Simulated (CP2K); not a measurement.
# Trifluorotoluene: bond lengths and angles

Trifluorotoluene (C₇H₅F₃), its geometry optimised with PBE in CP2K. Hydrogen atoms carry no label.

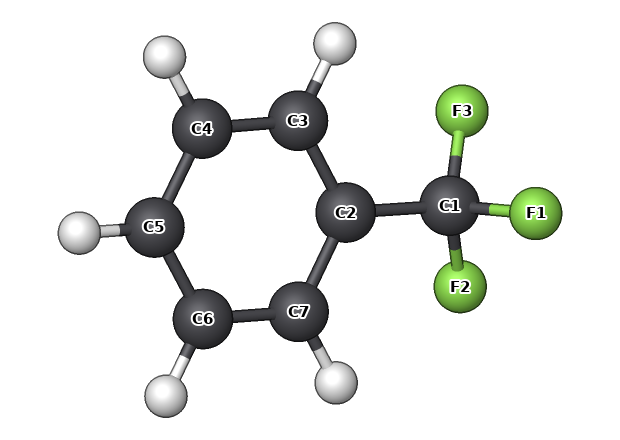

The atoms other than hydrogen don't lie in one plane. Among the bonds without hydrogen the shortest is an F–C bond with 1.368 Å, the longest a C–C bond with 1.507 Å. The six bonds of the carbon ring measure 1.395–1.401 Å, between a single bond (about 1.54 Å) and a double bond (about 1.34 Å), as usual in a benzene ring. The four neighbours of C1 form a tetrahedron.

```
 bond  length (Å)
F1–C1       1.368
C1–F2       1.372
C1–F3       1.373
C1–C2       1.507
C2–C3       1.400
C2–C7       1.401
C3–C4       1.397
C4–C5       1.398
C5–C6       1.398
C6–C7       1.395
```

| angle | degrees |
| --- | --- |
| F1–C1–F2 | 105.6 |
| F1–C1–F3 | 105.3 |
| F1–C1–C2 | 112.9 |
| F2–C1–F3 | 108.4 |
| F2–C1–C2 | 111.5 |
| F3–C1–C2 | 112.7 |
| C1–C2–C3 | 120.3 |
| C1–C2–C7 | 119.4 |
| C3–C2–C7 | 120.3 |
| C2–C3–C4 | 119.6 |
| C3–C4–C5 | 120.3 |
| C4–C5–C6 | 119.9 |
| C5–C6–C7 | 120.1 |
| C2–C7–C6 | 119.8 |

The run (CP2K, relaxation, PBE, C7H5F3, 15 atoms, basis TZV2P-MOLOPT) took 9.5 min on 2 threads of Arm Neoverse V1, shared host.
